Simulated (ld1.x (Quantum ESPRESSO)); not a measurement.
# Pseudopotential generation for Ni: ultrasoft, PBE

Aim: build the potential from the settings below, then test how well it stands in for the atom: other configurations, scattering, ghost states and the plane-wave cutoff that it needs.

Program: ld1.x (Quantum ESPRESSO) 7.5. Reference atom: PBE, scalar-relativistic, spherical and spin-unpolarised. All values are calculated.

### 1 The design

Typed settings, in words:

```
element                 : nickel (Ni, Z = 28)
type                    : ultrasoft
frozen core             : [Ne]
valence charge          : 18
reference configuration : 3s2 3p6 3d8 4s2 4p0
partial waves           : 3s (bound): rcut 1.00, rcutus 1.25 bohr; 4s (bound): rcut 1.00, rcutus 1.25 bohr; 3p (bound): rcut 1.10, rcutus 1.15 bohr; 4p (bound, empty): rcut 1.10, rcutus 1.15 bohr; 3d (bound): rcut 0.75, rcutus 1.05 bohr; 3d channel at -0.25 Ry: rcut 0.75, rcutus 1.05 bohr
local potential         : all-electron potential smoothed inside 0.80 bohr (lloc = -1)
core correction         : not asked for
augmentation charge     : PSQ, radius 0.65 bohr
```

An earlier all-electron run gives the scale for the radii.

All-electron outer shells of the reference configuration (PBE, scalar-relativistic, ld1.x):

| shell | level (eV) | outermost node (bohr) | outermost maximum (bohr) |
| --- | --- | --- | --- |
| 2s | -981.83 | 0.07 | 0.21 |
| 2p | -844.68 | – | 0.16 |
| 3s | -111.06 | 0.30 | 0.64 |
| 3p | -71.39 | 0.27 | 0.65 |
| 3d | -8.87 | – | 0.63 |
| 4s | -5.64 | 0.92 | 2.24 |
| 4p | -1.22 | 1.00 | 3.17 |

### 2 Generating the potential

File Ni.in:

```
 &input
   title='Ni', zed=28., rel=1, dft='PBE', iswitch=3,
   config='[Ar] 3d8 4s2 4p0',
   nld=3, rlderiv=1.35, eminld=-10.0, emaxld=5.0, deld=0.04
 /
 &inputp
   pseudotype=3, tm=.true., lloc=-1, rcloc=0.80,
   nlcc=.false.,
   which_augfun='PSQ', rmatch_augfun=0.65,
   file_pseudopw='Ni.UPF', file_wfcaegen='ae.wfc', file_wfcncgen='nc.wfc', file_beta='beta', file_chi='chi', file_wfcusgen='us.wfc'
 /
6
3S  1  0   2.00   0.00  1.00  1.25  0.0
4S  2  0   2.00   0.00  1.00  1.25  0.0
3P  2  1   6.00   0.00  1.10  1.15  0.0
4P  3  1   0.00   0.00  1.10  1.15  0.0
3D  3  2   8.00   0.00  0.75  1.05  0.0
3D  3  2   0.00  -0.25  0.75  1.05  0.0
 &test
   configts(1)='3s2 3p6 3d8 4s2 4p0'
 /
```

Command:

```bash
$ ld1.x < Ni.in > Ni.out
```

The output, Ni.out (without the banner and most projector matrices):

```text
     Program LD1 v.7.5
     --------------------------- All-electron run ----------------------------

     Ni
     scalar relativistic calculation

     atomic number is 28.00
     dft =PBE   lsd =0 sic =0 latt =0  beta=0.20 tr2=1.0E-14
     Exchange-correlation= PBE
                           (   1   4   3   4   0   0   0)
     mesh =1195 r(mesh) =  98.77016 a.u. xmin = -7.00 dx = 0.01250
     1 Ry =  13.60569312 eV, c = 137.03599908

     n l     nl                  e(Ry)          e(Ha)          e(eV)
     1 0     1S 1( 2.00)      -603.5861      -301.7930     -8212.2067
     2 0     2S 1( 2.00)       -72.1633       -36.0817      -981.8319
     2 1     2P 1( 6.00)       -62.0831       -31.0415      -844.6830
     3 0     3S 1( 2.00)        -8.1627        -4.0813      -111.0590
     3 1     3P 1( 6.00)        -5.2469        -2.6235       -71.3877
     3 2     3D 1( 8.00)        -0.6522        -0.3261        -8.8739
     4 0     4S 1( 2.00)        -0.4147        -0.2074        -5.6426
     4 1     4P 1( 0.00)        -0.0900        -0.0450        -1.2251

     final scf error:  5.8E-15 reached in  36 iterations

     Etot =   -3041.077413 Ry,   -1520.538706 Ha,  -41375.966038 eV

     Ekin =    3083.311555 Ry,    1541.655777 Ha,   41950.590818 eV
     Encl =   -7298.922555 Ry,   -3649.461277 Ha,  -99306.900411 eV
     Eh   =    1300.991314 Ry,     650.495657 Ha,   17700.888570 eV
     Exc  =    -126.457726 Ry,     -63.228863 Ha,   -1720.545015 eV

     normalization and overlap integrals

     s(1S/1S) =  1.000000  <r> =   0.0541  <r2> =    0.0039  r(max) =   0.0353
     s(2S/2S) =  1.000000  <r> =   0.2449  <r2> =    0.0708  r(max) =   0.2055
     s(2P/2P) =  1.000000  <r> =   0.2153  <r2> =    0.0569  r(max) =   0.1641
     s(3S/3S) =  1.000000  <r> =   0.7400  <r2> =    0.6327  r(max) =   0.6410
     s(3P/3P) =  1.000000  <r> =   0.7785  <r2> =    0.7159  r(max) =   0.6491
     s(3D/3D) =  1.000000  <r> =   1.0109  <r2> =    1.3884  r(max) =   0.6331
     s(4S/4S) =  1.000000  <r> =   2.8073  <r2> =    9.2343  r(max) =   2.2374
     s(4P/4P) =  1.000000  <r> =   4.3854  <r2> =   23.4935  r(max) =   3.1750

     ------------------------ End of All-electron run ------------------------

     --------------------- Generating US pseudopotential ---------------------

      Generating local potential from pseudized AE potential:
      Matching radius rcloc =   0.8000

      Local pseudo, rcloc= 0.793 Estimated cut-off energy=    39.34 Ry
      Wfc-us  3S rcutus= 1.243  Estimated cut-off energy=    35.12 Ry
      Wfc-us  4S rcutus= 1.243  Estimated cut-off energy=    71.77 Ry
      Wfc-us  3P rcutus= 1.153  Estimated cut-off energy=    62.26 Ry
      Wfc-us  4P rcutus= 1.153  Estimated cut-off energy=   110.84 Ry
      Wfc-us  3D rcutus= 1.044  Estimated cut-off energy=   104.98 Ry
      Wfc-us  3D rcutus= 1.044  Estimated cut-off energy=   106.78 Ry

     Q pseudized with Bessel functions
     Expected ecutrho=     893.3455 due to l1=  2   l2=  2

     ------------------- End of pseudopotential generation -------------------

     [... the all-electron block is printed once more ...]


     Computing logarithmic derivative in   1.34860
     Computing logarithmic derivative in   1.34860
     Computing the partial wave expansion
     R is outside the sphere for l=    0 j= 0.00
     R is outside the sphere for l=    0 j= 0.00
     R is outside the sphere for l=    1 j= 0.00
     R is outside the sphere for l=    1 j= 0.00
     R is outside the sphere for l=    2 j= 0.00
     R is outside the sphere for l=    2 j= 0.00

     ---------------------- Testing the pseudopotential ----------------------

     Ni
     scalar relativistic calculation

     atomic number is 28.00   valence charge is 18.00
     dft =PBE   lsd =0 sic =0 latt =0  beta=0.20 tr2=1.0E-14
     mesh =1195 r(mesh) =  98.77016 xmin = -7.00 dx = 0.01250

     n l     nl             e AE (Ry)        e PS (Ry)    De AE-PS (Ry)
     1 0     3S   1( 2.00)       -8.16269       -8.16263       -0.00006
     2 1     3P   1( 6.00)       -5.24690       -5.24686       -0.00004
     3 2     3D   1( 8.00)       -0.65222       -0.65219       -0.00003
     2 0     4S   1( 2.00)       -0.41473       -0.41471       -0.00001
     3 1     4P   1( 0.00)       -0.09004       -0.09003       -0.00001

     eps = 6.9E-16  iter =  6

     Etot =   -3041.077413 Ry,   -1520.538706 Ha,  -41375.966038 eV
     Etotps =  -339.316542 Ry,    -169.658271 Ha,   -4616.636743 eV

     Ekin =     129.452761 Ry,      64.726380 Ha,    1761.294540 eV
     Encl =    -807.735137 Ry,    -403.867568 Ha,  -10989.796394 eV
     Ehrt =     295.482950 Ry,     147.741475 Ha,    4020.250341 eV
     Ecxc =     -32.962306 Ry,     -16.481153 Ha,    -448.475017 eV
     Epseu=      76.445189 Ry,      38.222595 Ha,    1040.089787 eV

     ---------------------- End of pseudopotential test ----------------------
```

Wall time 1.6 s (1 thread of Neoverse-V2, shared host). This counts the later configuration tests of the new file too.

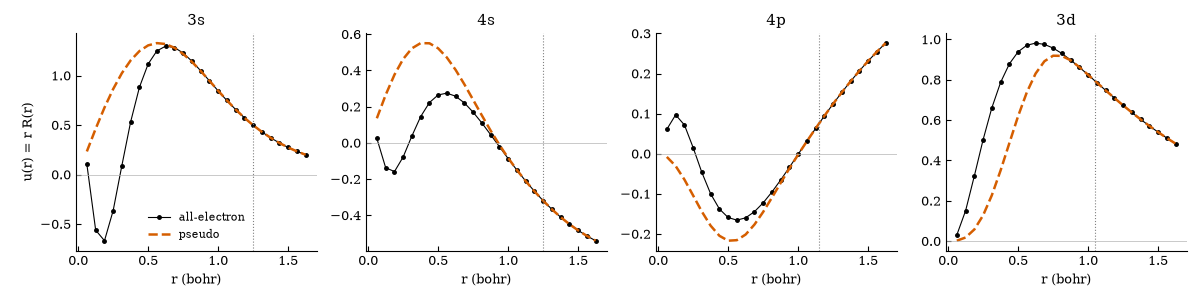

Bound waves of the atom and their pseudo partners (3s, 4s, 4p, 3d), with the matching radii dotted. The curves join 26 sampled radii, too few to resolve the innermost nodes.

### 3 Configuration tests

File Ni.test.in:

```
 &input
   title='Ni', zed=28., rel=1, dft='PBE', iswitch=2,
   config='[Ar] 3d8 4s2 4p0'
 /
 &test
   file_pseudo='Ni.UPF', nconf=8,
   configts(1)='3s2 3p6 3d8 4s2 4p0',
   configts(2)='3s2 3p6 3d8 4s1 4p0',
   configts(3)='3s2 3p6 3d8 4s0 4p0',
   configts(4)='3s2 3p6 3d7 4s0 4p0',
   configts(5)='3s2 3p6 3d8 4s0 4p2',
   configts(6)='3s2 3p6 3d9 4s1 4p0',
   configts(7)='3s2 3p6 3d7 4s2 4p0',
   configts(8)='3s2 3p6 3d8 4s1.5 4p0'
 /
```

Command:

```bash
$ ld1.x < Ni.test.in > Ni.test.out
```

Ni.test.out, the pseudopotential blocks:

```text
     ---------------------- Testing the pseudopotential ----------------------

     Ni
     scalar relativistic calculation

     atomic number is 28.00   valence charge is 18.00
     dft =PBE   lsd =0 sic =0 latt =0  beta=0.20 tr2=1.0E-14
     mesh =1195 r(mesh) =  98.77016 xmin = -7.00 dx = 0.01250

     n l     nl             e AE (Ry)        e PS (Ry)    De AE-PS (Ry)
     1 0     3S   1( 2.00)       -8.16269       -8.16263       -0.00006
     2 1     3P   1( 6.00)       -5.24690       -5.24686       -0.00004
     3 2     3D   1( 8.00)       -0.65222       -0.65219       -0.00003
     2 0     4S   1( 2.00)       -0.41473       -0.41471       -0.00001
     3 1     4P   1( 0.00)       -0.09004       -0.09003       -0.00001

     eps = 6.9E-16  iter =  6

     Etot =   -3041.077413 Ry,   -1520.538706 Ha,  -41375.966038 eV
     Etotps =  -339.316542 Ry,    -169.658271 Ha,   -4616.636743 eV

     Ekin =     129.452761 Ry,      64.726380 Ha,    1761.294540 eV
     Encl =    -807.735137 Ry,    -403.867568 Ha,  -10989.796394 eV
     Ehrt =     295.482950 Ry,     147.741475 Ha,    4020.250341 eV
     Ecxc =     -32.962306 Ry,     -16.481153 Ha,    -448.475017 eV
     Epseu=      76.445189 Ry,      38.222595 Ha,    1040.089787 eV

     ---------------------- End of pseudopotential test ----------------------

     ---------------------- Testing the pseudopotential ----------------------

     Ni
     scalar relativistic calculation

     atomic number is 28.00   valence charge is 18.00
     dft =PBE   lsd =0 sic =0 latt =0  beta=0.20 tr2=1.0E-14
     mesh =1195 r(mesh) =  98.77016 xmin = -7.00 dx = 0.01250

     n l     nl             e AE (Ry)        e PS (Ry)    De AE-PS (Ry)
     1 0     3S   1( 2.00)       -8.83216       -8.83138       -0.00079
     2 1     3P   1( 6.00)       -5.91742       -5.91723       -0.00018
     3 2     3D   1( 8.00)       -1.31740       -1.31745        0.00005
     2 0     4S   1( 1.00)       -0.96899       -0.96894       -0.00004
     3 1     4P   1( 0.00)       -0.55731       -0.55727       -0.00003

     eps = 5.7E-15  iter = 12

     Etot =   -3040.392221 Ry,   -1520.196111 Ha,  -41366.643535 eV
     Etotps =  -338.631307 Ry,    -169.315653 Ha,   -4607.313640 eV
     dEtot_ae =       0.685191 Ry
     dEtot_ps =       0.685235 Ry,   Delta E=      -0.000044 Ry

     Ekin =     128.471063 Ry,      64.235532 Ha,    1747.937864 eV
     Encl =    -795.914897 Ry,    -397.957448 Ha,  -10828.973835 eV
     Ehrt =     283.857323 Ry,     141.928662 Ha,    3862.075631 eV
     Ecxc =     -32.580997 Ry,     -16.290498 Ha,    -443.287044 eV
     Epseu=      77.536200 Ry,      38.768100 Ha,    1054.933744 eV

     ---------------------- End of pseudopotential test ----------------------

     ---------------------- Testing the pseudopotential ----------------------

     Ni
     scalar relativistic calculation

     atomic number is 28.00   valence charge is 18.00
     dft =PBE   lsd =0 sic =0 latt =0  beta=0.20 tr2=1.0E-14
     mesh =1195 r(mesh) =  98.77016 xmin = -7.00 dx = 0.01250

     n l     nl             e AE (Ry)        e PS (Ry)    De AE-PS (Ry)
     1 0     3S   1( 2.00)       -9.60968       -9.60777       -0.00191
     2 1     3P   1( 6.00)       -6.69549       -6.69510       -0.00039
     3 2     3D   1( 8.00)       -2.08483       -2.08501        0.00018
     2 0     4S   1( 0.00)       -1.59120       -1.59109       -0.00011
     3 1     4P   1( 0.00)       -1.10409       -1.10400       -0.00009

     eps = 1.3E-15  iter = 11

     Etot =   -3039.116953 Ry,   -1519.558476 Ha,  -41349.292622 eV
     Etotps =  -337.355988 Ry,    -168.677994 Ha,   -4589.962043 eV
     dEtot_ae =       1.960460 Ry
     dEtot_ps =       1.960554 Ry,   Delta E=      -0.000094 Ry

     Ekin =     126.581835 Ry,      63.290917 Ha,    1722.233600 eV
     Encl =    -782.207948 Ry,    -391.103974 Ha,  -10642.481305 eV
     Ehrt =     271.074397 Ry,     135.537198 Ha,    3688.155058 eV
     Ecxc =     -32.180368 Ry,     -16.090184 Ha,    -437.836206 eV
     Epseu=      79.376097 Ry,      39.688048 Ha,    1079.966811 eV

     ---------------------- End of pseudopotential test ----------------------

     ---------------------- Testing the pseudopotential ----------------------

     Ni
     scalar relativistic calculation

     atomic number is 28.00   valence charge is 18.00
     dft =PBE   lsd =0 sic =0 latt =0  beta=0.20 tr2=1.0E-14
     mesh =1195 r(mesh) =  98.77016 xmin = -7.00 dx = 0.01250

     n l     nl             e AE (Ry)        e PS (Ry)    De AE-PS (Ry)
     1 0     3S   1( 2.00)      -11.06764      -11.06722       -0.00042
     2 1     3P   1( 6.00)       -8.13681       -8.13647       -0.00034
     3 2     3D   1( 7.00)       -3.45909       -3.45858       -0.00051
     2 0     4S   1( 0.00)       -2.46040       -2.46043        0.00003
     3 1     4P   1( 0.00)       -1.87049       -1.87052        0.00002

     eps = 1.7E-15  iter =  9

     Etot =   -3036.363194 Ry,   -1518.181597 Ha,  -41311.825830 eV
     Etotps =  -334.602176 Ry,    -167.301088 Ha,   -4552.494532 eV
     dEtot_ae =       4.714218 Ry
     dEtot_ps =       4.714366 Ry,   Delta E=      -0.000147 Ry

     Ekin =     123.484796 Ry,      61.742398 Ha,    1680.096240 eV
     Encl =    -754.339641 Ry,    -377.169821 Ha,  -10263.313666 eV
     Ehrt =     248.812567 Ry,     124.406283 Ha,    3385.267431 eV
     Ecxc =     -30.861644 Ry,     -15.430822 Ha,    -419.894058 eV
     Epseu=      78.301746 Ry,      39.150873 Ha,    1065.349522 eV

     ---------------------- End of pseudopotential test ----------------------

     ---------------------- Testing the pseudopotential ----------------------

     Ni
     scalar relativistic calculation

     atomic number is 28.00   valence charge is 18.00
     dft =PBE   lsd =0 sic =0 latt =0  beta=0.20 tr2=1.0E-14
     mesh =1195 r(mesh) =  98.77016 xmin = -7.00 dx = 0.01250

     n l     nl             e AE (Ry)        e PS (Ry)    De AE-PS (Ry)
     1 0     3S   1( 2.00)       -8.43277       -8.43165       -0.00112
     2 1     3P   1( 6.00)       -5.51766       -5.51761       -0.00005
     3 2     3D   1( 8.00)       -0.91464       -0.91471        0.00008
     2 0     4S   1( 0.00)       -0.57727       -0.57724       -0.00003
     3 1     4P   1( 2.00)       -0.20709       -0.20708       -0.00001

     eps = 9.5E-15  iter = 11

     Etot =   -3040.379002 Ry,   -1520.189501 Ha,  -41366.463673 eV
     Etotps =  -338.618089 Ry,    -169.309044 Ha,   -4607.133804 eV
     dEtot_ae =       0.698411 Ry
     dEtot_ps =       0.698453 Ry,   Delta E=      -0.000042 Ry

     Ekin =     128.052359 Ry,      64.026179 Ha,    1742.241099 eV
     Encl =    -803.162871 Ry,    -401.581435 Ha,  -10927.587546 eV
     Ehrt =     290.873862 Ry,     145.436931 Ha,    3957.540505 eV
     Ecxc =     -32.772273 Ry,     -16.386136 Ha,    -445.889487 eV
     Epseu=      78.390834 Ry,      39.195417 Ha,    1066.561625 eV

     ---------------------- End of pseudopotential test ----------------------

     ---------------------- Testing the pseudopotential ----------------------

     Ni
     scalar relativistic calculation

     atomic number is 28.00   valence charge is 18.00
     dft =PBE   lsd =0 sic =0 latt =0  beta=0.20 tr2=1.0E-14
     mesh =1195 r(mesh) =  98.77016 xmin = -7.00 dx = 0.01250

     n l     nl             e AE (Ry)        e PS (Ry)    De AE-PS (Ry)
     1 0     3S   1( 2.00)       -7.79144       -7.78994       -0.00150
     2 1     3P   1( 6.00)       -4.88542       -4.88476       -0.00066
     3 2     3D   1( 9.00)       -0.34135       -0.34156        0.00021
     2 0     4S   1( 1.00)       -0.33017       -0.33009       -0.00008
     3 1     4P   1( 0.00)       -0.05529       -0.05530        0.00000

     eps = 5.8E-15  iter = 19

     Etot =   -3041.194656 Ry,   -1520.597328 Ha,  -41377.561212 eV
     Etotps =  -339.433917 Ry,    -169.716958 Ha,   -4618.233709 eV
     dEtot_ae =      -0.117243 Ry
     dEtot_ps =      -0.117375 Ry,   Delta E=       0.000132 Ry

     Ekin =     129.585006 Ry,      64.792503 Ha,    1763.093826 eV
     Encl =    -815.234395 Ry,    -407.617197 Ha,  -11091.829000 eV
     Ehrt =     301.317548 Ry,     150.658774 Ha,    4099.634097 eV
     Ecxc =     -33.453697 Ry,     -16.726848 Ha,    -455.160731 eV
     Epseu=      78.351620 Ry,      39.175810 Ha,    1066.028100 eV

     ---------------------- End of pseudopotential test ----------------------

     ---------------------- Testing the pseudopotential ----------------------

     Ni
     scalar relativistic calculation

     atomic number is 28.00   valence charge is 18.00
     dft =PBE   lsd =0 sic =0 latt =0  beta=0.20 tr2=1.0E-14
     mesh =1195 r(mesh) =  98.77016 xmin = -7.00 dx = 0.01250

     n l     nl             e AE (Ry)        e PS (Ry)    De AE-PS (Ry)
     1 0     3S   1( 2.00)       -9.34722       -9.34885        0.00164
     2 1     3P   1( 6.00)       -6.41800       -6.41812        0.00012
     3 2     3D   1( 7.00)       -1.76401       -1.76323       -0.00078
     2 0     4S   1( 2.00)       -1.10187       -1.10193        0.00006
     3 1     4P   1( 0.00)       -0.64399       -0.64402        0.00003

     eps = 7.5E-15  iter = 18

     Etot =   -3039.892641 Ry,   -1519.946321 Ha,  -41359.846405 eV
     Etotps =  -338.132054 Ry,    -169.066027 Ha,   -4600.520962 eV
     dEtot_ae =       1.184771 Ry
     dEtot_ps =       1.184488 Ry,   Delta E=       0.000283 Ry

     Ekin =     128.598413 Ry,      64.299207 Ha,    1749.670545 eV
     Encl =    -785.055047 Ry,    -392.527524 Ha,  -10681.218057 eV
     Ehrt =     276.050956 Ry,     138.025478 Ha,    3755.864598 eV
     Ecxc =     -31.859905 Ry,     -15.929953 Ha,    -433.476093 eV
     Epseu=      74.133529 Ry,      37.066764 Ha,    1008.638045 eV

     ---------------------- End of pseudopotential test ----------------------

     ---------------------- Testing the pseudopotential ----------------------

     Ni
     scalar relativistic calculation

     atomic number is 28.00   valence charge is 18.00
     dft =PBE   lsd =0 sic =0 latt =0  beta=0.20 tr2=1.0E-14
     mesh =1195 r(mesh) =  98.77016 xmin = -7.00 dx = 0.01250

     n l     nl             e AE (Ry)        e PS (Ry)    De AE-PS (Ry)
     1 0     3S   1( 2.00)       -8.48230       -8.48193       -0.00037
     2 1     3P   1( 6.00)       -5.56705       -5.56695       -0.00010
     3 2     3D   1( 8.00)       -0.97032       -0.97032        0.00000
     2 0     4S   1( 1.50)       -0.68198       -0.68196       -0.00003
     3 1     4P   1( 0.00)       -0.31049       -0.31047       -0.00002

     eps = 4.4E-15  iter =  9

     Etot =   -3040.804182 Ry,   -1520.402091 Ha,  -41372.248545 eV
     Etotps =  -339.043289 Ry,    -169.521645 Ha,   -4612.918947 eV
     dEtot_ae =       0.273231 Ry
     dEtot_ps =       0.273253 Ry,   Delta E=      -0.000022 Ry

     Ekin =     129.064459 Ry,      64.532229 Ha,    1756.011421 eV
     Encl =    -802.087354 Ry,    -401.043677 Ha,  -10912.954401 eV
     Ehrt =     289.853698 Ry,     144.926849 Ha,    3943.660469 eV
     Ecxc =     -32.776467 Ry,     -16.388234 Ha,    -445.946556 eV
     Epseu=      76.902375 Ry,      38.451188 Ha,    1046.310120 eV

     ---------------------- End of pseudopotential test ----------------------
```

Excitation and ionisation energies from 3s2 3p6 3d8 4s2 4p0, with the error of the potential.

| valence configuration | charge | ΔE all-electron (eV) | error AE − PS (meV) |
| --- | --- | --- | --- |
| 3s2 3p6 3d8 4s1 4p0 | +1 | 9.322 | -0.6 |
| 3s2 3p6 3d8 4s0 4p0 | +2 | 26.673 | -1.3 |
| 3s2 3p6 3d7 4s0 4p0 | +3 | 64.140 | -2.0 |
| 3s2 3p6 3d8 4s0 4p2 | 0 | 9.502 | -0.6 |
| 3s2 3p6 3d9 4s1 4p0 | 0 | -1.595 | +1.8 |
| 3s2 3p6 3d7 4s2 4p0 | +1 | 16.120 | +3.9 |
| 3s2 3p6 3d8 4s1.5 4p0 | +0.5 | 3.717 | -0.3 |

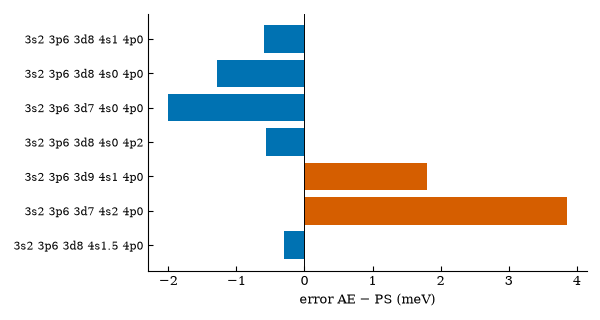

Error of the potential in each test configuration.

### 4 Scattering by logarithmic derivatives

Taken from the files of the generation run. The phase is arctan(r·u′/u) with u = r·R, unwrapped, with energies in Ry. A pole is an energy at which the radial function vanishes at the test radius. The pseudo phase is shifted by a multiple of π to meet the all-electron one at the reference energy. Levels narrower than the energy grid can be missing from the poles. Left out: p, where the overlap operator is not positive , so their phases aren't trusted. The last column is the largest difference on the grid between −1 and +1 Ry.

| channel | radius (bohr) | reference (Ry) | poles AE | poles PS | window around the reference with phases within 0.05 rad (Ry) | largest difference near zero (rad) |
| --- | --- | --- | --- | --- | --- | --- |
| s | 1.35 | -0.41 | -7.29 | -7.29 | the whole range | 0.000 |
| d | 1.35 | -0.65 | 0.95 | 0.94 | the whole range | 0.000 |

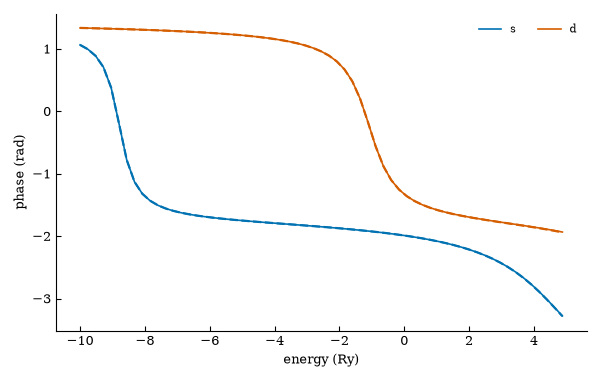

All-electron (solid) and pseudo (dashed) phases against energy.

### 5 Cutoff and ghost test in a Bessel basis

This step uses the generator's waves and projectors in a separate script. Basis: spherical Bessel functions vanishing at 20 bohr, q² up to the cutoff; potential fixed at the reference.

No cutoffs are read. The overlap operator is not positive in p (lowest eigenvalue -0.131), so the test is not defined there. The ghost test is not conclusive.

### 6 Outcome

```
                                                quantity                              value
                                                 cutoffs                     not determined
                                            bound ghosts                     not determined
                            largest test error (AE − PS)  +3.9 meV, for 3s2 3p6 3d7 4s2 4p0
largest phase difference near zero energy, channels read                          0.000 rad
         lowest eigenvalue of the overlap (Bessel basis)                         -0.131 (p)
               density cutoff estimated by the generator                             893 Ry
```

What this shows: The overlap operator is not positive definite in p, so a plane-wave run would break down once the basis is large enough. The worst unpolarised test, 3s2 3p6 3d7 4s2 4p0, is off by 3.9 meV on 16.1 eV; by total energies transferability rates as very good. No cutoffs are read. Ghosts could not be judged. Near zero energy the phases of the channels with partial waves that could be evaluated agree within 0.001 rad. These are tests on the free atom; a crystal test is still owed.
